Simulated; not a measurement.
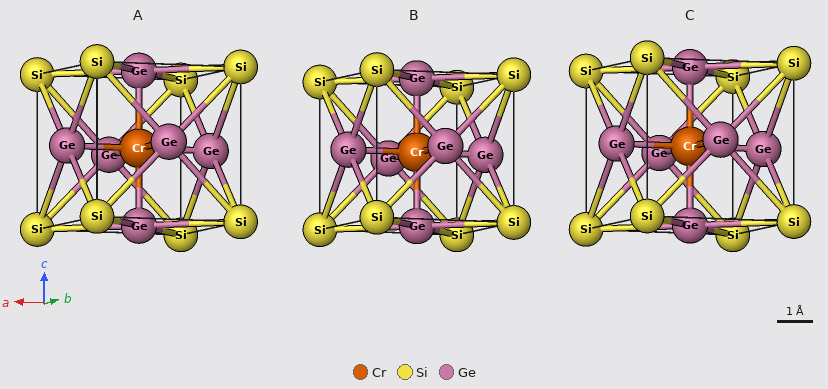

3 geometries from one relaxation of crystalline CrSiGe₃ (a generated structure, set up in Pm-3m) (coarse preliminary run), in shuffled order. Style: ball-and-stick. Shown: the cell of the calculation, from a free direction.

These are results of an electronic-structure code, DFT PBE, scalar-relativistic, plane waves, PAW, not measurements. Settings: plane-wave cutoff 420 eV; k-point mesh 4 × 4 × 4; occupations gaussian; smearing width 0.1 eV; collinear spin; cell and atoms relaxed; force threshold 0.04 eV/Å; at most 70 steps.

> Put them in the order of the run, from the start to the converged end.

B, A, C. They are steps 0, 1, 6, at +254 meV per atom, +24.6 meV per atom relative to the last. The atoms keep their places relative to the cell (all moves are under 0.005 Å). The volume changes by +23.2 %, with a = b = c 4.352 → 4.665 Å (+7.2 %). Among the contacts that change: Ge–Si 3.077 → 3.298 Å, Cr–Ge 2.176 → 2.332 Å. The space group stays Pm-3m (No. 221). After 4 accepted moves (6 points after the start) the energy has fallen by 254 meV per atom. All forces vanish by symmetry, so only the cell relaxes. The pressure goes from 24.85 to 0.04 GPa. The SCF was repeated twice at an unchanged geometry on a basis and grid sized afresh for the cell, which shifted the energy by 3.5 meV per atom at most. The program noted that the starting moments weren't kept. The run took 2.6 min on 1 thread of Intel(R) Xeon(R) Processor @ 2.50GHz (Skylake/Cascade Lake), with other jobs on the host, peak memory 0.45 GiB.
